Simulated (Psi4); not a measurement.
# CF₂NSi: frequency calculation (part 1 of 3)

System: CF₂NSi, multiplicity 2, SMILES N#C[Si](F)F.
Method: SVWN-RPA/6-31G*, UKS (Psi4 1.11).

The geometry was optimised with SVWN-RPA/6-31G*.

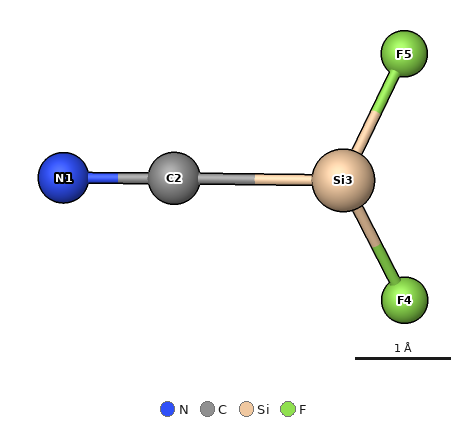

Fig. 1: The structure (ball-and-stick view, seen on its broad side; atoms are numbered from 1 in the order of the input). Bond lengths as drawn: C–N 1.17 Å, C–Si 1.83 Å and F–Si 1.59 Å.

### The input (calc.inp)
```
memory 1600 mb

molecule m {
  0 2
  N      1.437396    -1.117051     1.370356
  C      0.737456    -0.572378     0.606973
  Si    -0.178889     0.192198    -0.782754
  F     -1.650910    -0.416908    -0.768456
  F     -0.254398     1.756456    -0.490165
}

set globals {
  reference uks
  t 298.15
}

energy_value, wavefunction = freq("svwn/6-31G*", return_wfn=True)
```

Run on 1 thread of Intel Xeon (Granite Rapids), 64 GiB of memory available, shared host.

Command:
```bash
psi4 -i calc.inp -o calc.out -n 1
```

### The program's output
```
Psi4 1.11 release

gradient() will perform analytic gradient computation.

   => Loading Basis Set <=

    Name: 6-31G*
    Role: ORBITAL
    Keyword: BASIS

         ---------------------------------------------------------
                                   SCF
                              UKS Reference
                        1 Threads,   1525 MiB Core
         ---------------------------------------------------------

  ==> Geometry <==

    Molecular point group: c1
    Full point group: C1

    Geometry (in Angstrom), charge = 0, multiplicity = 2:

       Center              X                  Y                   Z               Mass
    ------------   -----------------  -----------------  -----------------  -----------------
         N            1.570311457702    -1.207461819311     1.580604306270    14.003074004430
         C            0.870371457702    -0.662788819311     0.817221306270    12.000000000000
         SI          -0.045973542298     0.101787180689    -0.572505693730    27.976926534650
         F           -1.517994542298    -0.507318819311    -0.558207693730    18.998403162730
         F           -0.121482542298     1.666045180689    -0.279916693730    18.998403162730

  Running in c1 symmetry.

  Rotational constants: A =      0.23602  B =      0.10107  C =      0.07538 [cm^-1]
  Rotational constants: A =   7075.78435  B =   3030.13036  C =   2259.96317 [MHz]
  Nuclear repulsion =  198.946508254262199

  Charge       = 0
  Multiplicity = 2
  Electrons    = 45
  Nalpha       = 23
  Nbeta        = 22

  ==> Algorithm <==

  SCF Algorithm Type is DF.
  DIIS enabled.
  MOM disabled.
  Fractional occupation disabled.
  Guess Type is SAD.
  Energy threshold   = 1.00e-08
  Density threshold  = 1.00e-08
  Integral threshold = 1.00e-12

  ==> Primary Basis <==

  Basis Set: 6-31G*
    Blend: 6-31G*
    Number of shells: 32
    Number of basis functions: 79
    Number of Cartesian functions: 79
    Spherical Harmonics?: false
    Max angular momentum: 2

  ==> DFT Potential <==

   => LibXC <=

    Version 7.1.2

   => Composite Functional: SVWN <=

    Slater exchange
    Vosko, Wilk & Nusair (VWN5_RPA)

    Deriv               =              1
    GGA                 =          FALSE
    Meta                =          FALSE

    Exchange Hybrid     =          FALSE
    MP2 Hybrid          =          FALSE

   => Exchange Functionals <=

    1.0000         XC_LDA_X

   => Correlation Functionals <=

    1.0000   XC_LDA_C_VWN_RPA

   => LibXC Density Thresholds  <==

    XC_LDA_C_VWN_RPA:  1.00E-15
    XC_LDA_X:  1.00E-15

   => Molecular Quadrature <=

    Radial Scheme          =       TREUTLER
    Pruning Scheme         =           NONE
    Nuclear Scheme         =       TREUTLER

    Blocking Scheme        =         OCTREE
    BS radius alpha        =              1
    Pruning alpha          =              1
    Radial Points          =             75
    Spherical Points       =            302
    Total Points           =         108551
    Total Blocks           =            860
    Max Points             =            256
    Max Functions          =             77
    Weights Tolerance      =       1.00E-15

   => Loading Basis Set <=

    Name: (6-31G* AUX)
    Role: JKFIT
    Keyword: DF_BASIS_SCF

  ==> Integral Setup <==

  DFHelper Memory: AOs need 0.024 GiB; user supplied 1.070 GiB.
  SCF_SUBTYPE=INCORE selected. In-core MEM_DF algorithm will be used.
  Using in-core AOs.

  ==> MemDFJK: Density-Fitted J/K Matrices <==

    J tasked:                   Yes
    K tasked:                    No
    wK tasked:                   No
    Memory [MiB]:              1095
    Algorithm:                 Core
    Schwarz Cutoff:           1E-12
    Mask sparsity (%):       1.7625
    Fitting Condition:        1E-10

   => Auxiliary Basis Set <=

  Basis Set: (6-31G* AUX)
    Blend: CC-PVDZ-JKFIT
    Number of shells: 132
    Number of basis functions: 454
    Number of Cartesian functions: 454
    Spherical Harmonics?: false
    Max angular momentum: 3

  Cached 100.0% of DFT collocation blocks in 0.048 [GiB].

  Minimum eigenvalue in the overlap matrix is 2.8248937537E-03.
  Reciprocal condition number of the overlap matrix is 4.8207578184E-04.
    Using symmetric orthogonalization.

  ==> Pre-Iterations <==

  SCF Guess: Superposition of Atomic Densities via on-the-fly atomic UHF (no occupation information).

   -------------------------
    Irrep   Nso     Nmo
   -------------------------
     A         79      79
   -------------------------
    Total      79      79
   -------------------------

  ==> Iterations <==

                           Total Energy        Delta E     RMS |[F,P]|

   @DF-UKS iter SAD:  -579.18053862860393   -5.79181e+02   0.00000e+00
   @DF-UKS iter   1:  -579.54379499452853   -3.63256e-01   8.53634e-03 ADIIS/DIIS
   @DF-UKS iter   2:  -577.95781505939772    1.58598e+00   2.03675e-02 ADIIS/DIIS
   @DF-UKS iter   3:  -579.56840523179801   -1.61059e+00   8.05481e-03 ADIIS/DIIS
   @DF-UKS iter   4:  -579.74978116186492   -1.81376e-01   2.03890e-03 ADIIS/DIIS
   @DF-UKS iter   5:  -579.76056178738816   -1.07806e-02   6.42732e-04 ADIIS/DIIS
   @DF-UKS iter   6:  -579.76175548689901   -1.19370e-03   2.56712e-04 ADIIS/DIIS
   @DF-UKS iter   7:  -579.76191197266564   -1.56486e-04   9.86769e-05 DIIS
   @DF-UKS iter   8:  -579.76193855351767   -2.65809e-05   9.92223e-06 DIIS
   @DF-UKS iter   9:  -579.76193903982914   -4.86311e-07   3.49329e-06 DIIS
   @DF-UKS iter  10:  -579.76193909876827   -5.89391e-08   1.53457e-06 DIIS
   @DF-UKS iter  11:  -579.76193910825543   -9.48717e-09   1.39835e-06 DIIS
   @DF-UKS iter  12:  -579.76193911298924   -4.73381e-09   2.95513e-07 DIIS
   @DF-UKS iter  13:  -579.76193911331870   -3.29464e-10   6.56240e-08 DIIS
   @DF-UKS iter  14:  -579.76193911334212   -2.34195e-11   1.83312e-08 DIIS
   @DF-UKS iter  15:  -579.76193911334269   -5.68434e-13   1.69132e-09 DIIS
  Energy and wave function converged.

  ==> Post-Iterations <==

   Electrons on quadrature grid:
      Nalpha   =   23.0000035411 ; deviation = 3.541e-06
      Nbeta    =   22.0000028321 ; deviation = 2.832e-06
      Ntotal   =   45.0000063732 ; deviation = 6.373e-06

   @Spin Contamination Metric:   8.222956264E-04
   @S^2 Expected:                7.500000000E-01
   @S^2 Observed:                7.508222956E-01
   @S   Expected:                5.000000000E-01
   @S   Observed:                5.000000000E-01

    Orbital Energies [Eh]
    ---------------------

    Alpha Occupied:

       1A    -65.271536     2A    -24.163882     3A    -24.163804
       4A    -13.936123     5A     -9.873401     6A     -5.157572
       7A     -3.599889     8A     -3.599473     9A     -3.598306
      10A     -1.143425    11A     -1.125615    12A     -0.861125
      13A     -0.593641    14A     -0.505848    15A     -0.490441
      16A     -0.454694    17A     -0.429350    18A     -0.423601
      19A     -0.413381    20A     -0.363934    21A     -0.355763
      22A     -0.349448    23A     -0.252974

    Alpha Virtual:

      24A     -0.107984    25A     -0.096892    26A      0.018609
      27A      0.027632    28A      0.049008    29A      0.080216
      30A      0.145974    31A      0.215780    32A      0.223271
      33A      0.419073    34A      0.433321    35A      0.448654
      36A      0.503519    37A      0.555216    38A      0.555417
      39A      0.598574    40A      0.614346    41A      0.727848
      42A      0.735747    43A      0.792190    44A      0.813854
      45A      0.991325    46A      1.078678    47A      1.082826
      48A      1.111132    49A      1.187901    50A      1.190038
      51A      1.193101    52A      1.387756    53A      1.393110
      54A      1.413574    55A      1.416865    56A      1.472871
      57A      1.483997    58A      1.615623    59A      1.693150
      60A      1.700012    61A      1.700431    62A      1.721418
      63A      1.738084    64A      1.831228    65A      1.835874
      66A      1.889770    67A      1.897128    68A      2.074466
      69A      2.415313    70A      2.473357    71A      2.481596
      72A      2.650876    73A      2.764698    74A      2.804768
      75A      2.911727    76A      3.749953    77A      3.844545
      78A      3.999227    79A      4.195029

    Beta Occupied:

       1A    -65.268531     2A    -24.161272     3A    -24.161195
       4A    -13.934918     5A     -9.871628     6A     -5.153733
       7A     -3.596633     8A     -3.595197     9A     -3.592631
      10A     -1.138764    11A     -1.121009    12A     -0.858586
      13A     -0.584151    14A     -0.499328    15A     -0.485088
      16A     -0.445747    17A     -0.425594    18A     -0.418290
      19A     -0.409898    20A     -0.358588    21A     -0.353715
      22A     -0.346923

    Beta Virtual:

      23A     -0.202778    24A     -0.100249    25A     -0.085810
      26A      0.032835    27A      0.044137    28A      0.059413
      29A      0.087600    30A      0.169199    31A      0.225860
      32A      0.238714    33A      0.430531    34A      0.447252
      35A      0.457035    36A      0.532473    37A      0.564860
      38A      0.567649    39A      0.605335    40A      0.624933
      41A      0.731328    42A      0.742430    43A      0.804971
      44A      0.825711    45A      0.996930    46A      1.085146
      47A      1.086512    48A      1.114957    49A      1.191114
      50A      1.192775    51A      1.198680    52A      1.390902
      53A      1.396786    54A      1.416374    55A      1.419937
      56A      1.476502    57A      1.488968    58A      1.618325
      59A      1.694917    60A      1.702095    61A      1.703174
      62A      1.725776    63A      1.740714    64A      1.834366
      65A      1.839641    66A      1.896338    67A      1.901969
      68A      2.080385    69A      2.420554    70A      2.478007
      71A      2.487235    72A      2.657445    73A      2.777331
      74A      2.812249    75A      2.921549    76A      3.752431
      77A      3.849092    78A      4.004462    79A      4.199050

    Final Occupation by Irrep:
              A
    DOCC [    22 ]
    SOCC [     1 ]
    NA   [    23 ]
    NB   [    22 ]

  @DF-UKS Final Energy:  -579.76193911334269

   => Energetics <=

    Nuclear Repulsion Energy =            198.9465082542621985
    One-Electron Energy =               -1200.0068544858845598
    Two-Electron Energy =                 473.0693492871905619
    DFT Exchange-Correlation Energy =     -51.7709421689108780
    Empirical Dispersion Energy =           0.0000000000000000
    VV10 Nonlocal Energy =                  0.0000000000000000
    Total Energy =                       -579.7619391133426916

  UHF NO Occupations:
  HONO-2 :   21  A 1.9999162
  HONO-1 :   22  A 1.9997892
  HONO-0 :   23  A 1.0000000
  LUNO+0 :   24  A 0.0002108
  LUNO+1 :   25  A 0.0000838
  LUNO+2 :   26  A 0.0000829
  LUNO+3 :   27  A 0.0000095

Computation Completed

Properties will be evaluated at   0.000000,   0.000000,   0.000000 [a0]

Properties computed using the SCF density matrix

 Multipole Moments:

 ------------------------------------------------------------------------------------
     Multipole            Electronic (a.u.)      Nuclear  (a.u.)        Total (a.u.)
 ------------------------------------------------------------------------------------

 L = 1.  Multiply by 2.5417464519 to convert [e a0] to [Debye]
 Dipole X            :         -1.7614008            1.5410444           -0.2203564
 Dipole Y            :          1.3303008           -1.0873633            0.2429375
 Dipole Z            :         -1.5842460            0.7735760           -0.8106700
 Magnitude           :                                                    0.8745063

 ------------------------------------------------------------------------------------

	total time  =          3 seconds =       0.05 minutes

         ------------------------------------------------------------
                                   SCF GRAD
         ------------------------------------------------------------

  ==> Geometry <==

    Molecular point group: c1
    Full point group: C1

    Geometry (in Angstrom), charge = 0, multiplicity = 2:

       Center              X                  Y                   Z               Mass
    ------------   -----------------  -----------------  -----------------  -----------------
         N            1.570311457702    -1.207461819311     1.580604306270    14.003074004430
         C            0.870371457702    -0.662788819311     0.817221306270    12.000000000000
         SI          -0.045973542298     0.101787180689    -0.572505693730    27.976926534650
         F           -1.517994542298    -0.507318819311    -0.558207693730    18.998403162730
         F           -0.121482542298     1.666045180689    -0.279916693730    18.998403162730

  Nuclear repulsion =  198.946508254262199

  ==> Basis Set <==

  Basis Set: 6-31G*
    Blend: 6-31G*
    Number of shells: 32
    Number of basis functions: 79
    Number of Cartesian functions: 79
    Spherical Harmonics?: false
    Max angular momentum: 2

  ==> DFJKGrad: Density-Fitted SCF Gradients <==

    Gradient:                    1
    J tasked:                  Yes
    K tasked:                   No
    wK tasked:                  No
    Integrals threads:           1
    Memory [MiB]:             1144
    Schwarz Cutoff:          1E-12
    Fitting Condition:       1E-10

   => Auxiliary Basis Set <=

  Basis Set: (6-31G* AUX)
    Blend: CC-PVDZ-JKFIT
    Number of shells: 132
    Number of basis functions: 454
    Number of Cartesian functions: 454
    Spherical Harmonics?: false
    Max angular momentum: 3

  ==> DFT Potential <==

   => LibXC <=

    Version 7.1.2

   => Composite Functional: SVWN <=

    Slater exchange
    Vosko, Wilk & Nusair (VWN5_RPA)

    Deriv               =              1
    GGA                 =          FALSE
    Meta                =          FALSE

    Exchange Hybrid     =          FALSE
    MP2 Hybrid          =          FALSE

   => Exchange Functionals <=

    1.0000         XC_LDA_X

   => Correlation Functionals <=

    1.0000   XC_LDA_C_VWN_RPA

   => LibXC Density Thresholds  <==

    XC_LDA_C_VWN_RPA:  1.00E-15
    XC_LDA_X:  1.00E-15

   => Molecular Quadrature <=

    Radial Scheme          =       TREUTLER
    Pruning Scheme         =           NONE
    Nuclear Scheme         =       TREUTLER

    Blocking Scheme        =         OCTREE
    BS radius alpha        =              1
    Pruning alpha          =              1
    Radial Points          =             75
    Spherical Points       =            302
    Total Points           =         108551
    Total Blocks           =            860
    Max Points             =            256
    Max Functions          =             77
    Weights Tolerance      =       1.00E-15
```

Time and hardware: the Psi4 run behind this (5 atoms in its input) took 56 s (wall time) on one thread of Intel Xeon 6975P-C (Granite Rapids). The machine was shared, so the time is rough.
